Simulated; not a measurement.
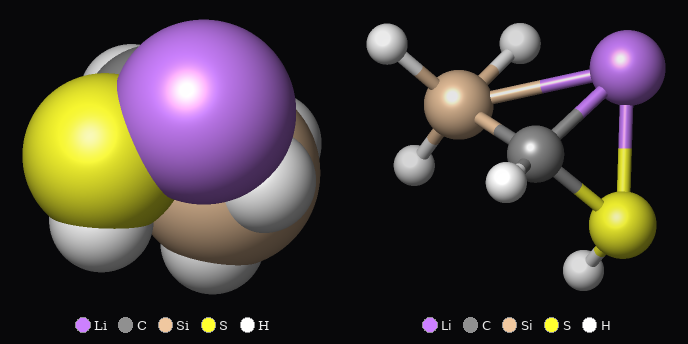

Both panels show the same species.

The computed structure is the end point of a PBE0-D4/def2-TZVP optimisation. No frequency run is at hand to confirm it as a minimum.

Question: What is the molecular formula?

Answer: CH5LiSSi, 9 atoms: 1 carbon, 5 hydrogen, 1 lithium, 1 sulfur and 1 silicon.

Question: How many atoms are distinct by symmetry?

Answer: 9: 1 Li, 1 C, 1 Si, 1 S, 1 H, 1 H, 1 H, 1 H, 1 H.

Question: Give the symmetry (Schoenflies symbol).

Answer: C1.

Time and hardware: the PBE0-D4/def2-TZVP run behind this (9 atoms in its input) took 24 s of wall time on 2 threads of Intel Xeon 6975P-C. The host was shared, so the time is rough. The program was a development build.
